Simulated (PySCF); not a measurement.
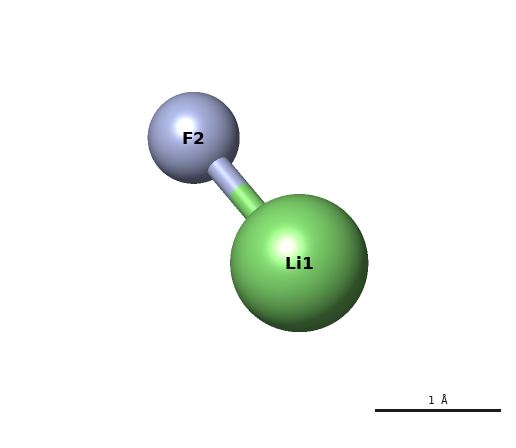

The computed structure is the end point of a PBE0-D3(BJ)/def2-SVP optimisation. No frequency run is at hand to confirm it as a minimum.

Give the bond lengths.

```json
{"bond": "Li1–F2", "length (Å)": "1.533"}
```

Time and hardware: the PBE0-D3(BJ)/def2-SVP geometry optimisation behind this (2 atoms in its input) took 0.9 s on one thread (processor not recorded).
